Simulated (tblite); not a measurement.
# Geometry relaxation of P2

- system: P2 (diphosphorus)
- method: GFN2-xTB geometry optimisation, gas phase (tblite 0.8.0)

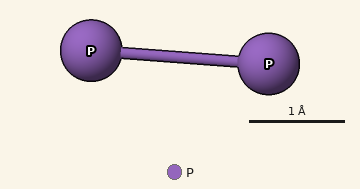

The starting structure (ball-and-stick view, seen at a tilt). Bond lengths as drawn: P–P 1.90 Å.

### Input file
```
{"job": {"kind": "relax", "xc": "GFN2-xTB", "basis": "xTB"}, "charge": 0, "multiplicity": 1}
P      0.951100    -0.006100    -0.005300
P     -0.945600     0.008700    -0.023000
```

The first line tells a small driver script what to run in tblite; the rest is the geometry in Å.

Run on 1 CPU thread, shared host.

Launched with:
```bash
OMP_NUM_THREADS=1 python <driver script> task.json out
```

### Log
```
step      E/eV     max force
  0    -136.20900    1.235
  1    -136.22076    0.501
  2    -136.22355    0.040
  3    -136.22356    0.001
```

### Trajectory as extended XYZ (Å, eV, eV/Å), 4 frames, from step=0 to step=3
```
2
Properties=species:S:1:pos:R:3:forces:R:3 step=0 energy=-136.20900
P     0.9511   -0.0061   -0.0053    1.2350  -0.0100   0.0120
P    -0.9456    0.0087   -0.0230   -1.2350   0.0100  -0.0120
2
Properties=species:S:1:pos:R:3:forces:R:3 step=1 energy=-136.22076
P     0.9688   -0.0063   -0.0051   -0.5010   0.0040  -0.0050
P    -0.9633    0.0088   -0.0232    0.5010  -0.0040   0.0050
2
Properties=species:S:1:pos:R:3:forces:R:3 step=2 energy=-136.22355
P     0.9637   -0.0062   -0.0052   -0.0400   0.0000   0.0000
P    -0.9582    0.0088   -0.0231    0.0400   0.0000   0.0000
2
Properties=species:S:1:pos:R:3:forces:R:3 step=3 energy=-136.22356
P     0.9632   -0.0062   -0.0052    0.0010   0.0000   0.0000
P    -0.9577    0.0087   -0.0231   -0.0010   0.0000   0.0000
```

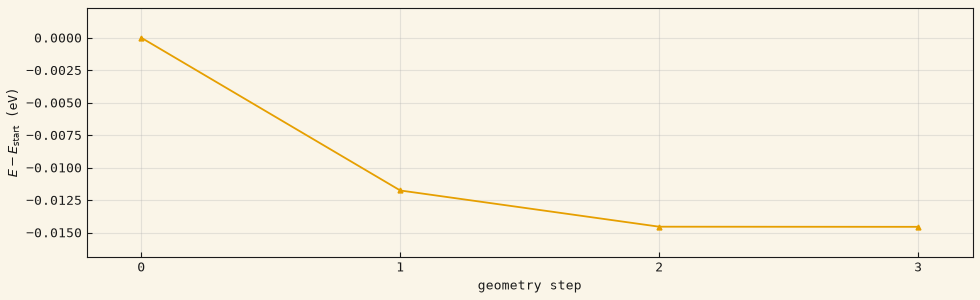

Progress of the relaxation, step by step (steps are counted from 0). The energy falls by 0.015 eV in 3 geometry steps. Largest force component: 1.2 eV/Å at the start, 0.001 eV/Å at the end. The largest moves after the best rigid fit, 0.012 Å, are those of P1 and P2. Distances before and after: P1–P2 1.897 → 1.921 Å. (Atoms are counted from 1 in the order of the input.)

### Summary

- outcome: converged
- total energy: −136.2236 eV
- peak memory: 0.19 GiB

Cost: the GFN2-xTB geometry optimisation behind this (2 atoms in its input) took 0.01 s on one thread of Arm Neoverse V2. The machine was shared with other jobs, which can slow a run.
